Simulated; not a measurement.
Consider CrI2 (1T sheet).

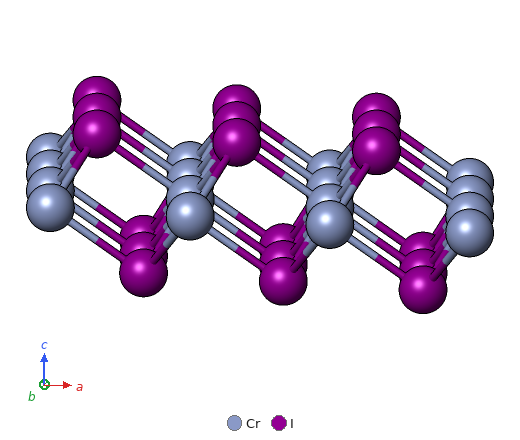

The structure (chromium light blue, iodine purple). 3×3×1 cells are drawn. Some periodic images of atoms are drawn too.

The cell holds 3 atoms: 1 Cr and 2 I. Cell: a = 3.847 Å, b = 3.847 Å, c = 30.583 Å, α = 90.0°, β = 90.0°, γ = 120.0°. Vacuum lies along c.

```xyz
3
Lattice="0.0000 2.7201 2.7201 2.7201 -2.7201 0.0000 17.6570 17.6570 -17.6570" Properties=species:S:1:pos:R:3
Cr    5.5978    5.5978   -5.5978
I     8.3143    5.5942   -5.5942
I     5.6014    5.6014   -2.8813
```

The structure was relaxed with PBE. The structure was generated from a model, not taken from a measurement. The runs that relaxed it are not among those shown. The program's search for lower electronic states was switched off, so nothing shows that the state found is the lowest. Spin-orbit coupling is left out unless a run names it. PAW set soft_2, made with PBE.

A constrained-RPA run (non-magnetic PBE; Cr d, bands v2 to c3, 6×6×1 mesh, medium accuracy) builds 5 functions on bands 2.3 eV wide, with 4.0 electrons in the window. The bare on-site interaction is 15.5 eV and the bare J 0.50 eV.

What U and J survive the screening?

On the Cr d shell, U = 3.75 eV (24 % of the bare value), U′ = 2.96 eV, J = 0.38 eV.

The parent state is non-magnetic and the interaction static (zero frequency); U depends on the window and the orbitals, so it belongs to this model alone.

The run (SCF and constrained RPA, PBE, CrI2, 3 atoms, k-mesh 6×6×1, cutoff 420 eV, screening k-mesh 6×6×1) took 9 min on 4 threads of Arm Neoverse V1, shared host.

[Paths, hosts, dates, memory and timing lines, banners, echoed tables and standing remarks are left out of the program output.]

[Logs are printed without paths, hosts, clocks, repeated set-up lines and the standing remarks that a program may print on its own settings, such as how far it seeks lower states.]

[Runs of the session that timed out or met a known fault of the program may be left out.]

[Hosts, paths, dates, database ids (printed as entryN), source tags and the programs' standing remarks are cut or masked in the printed files.]
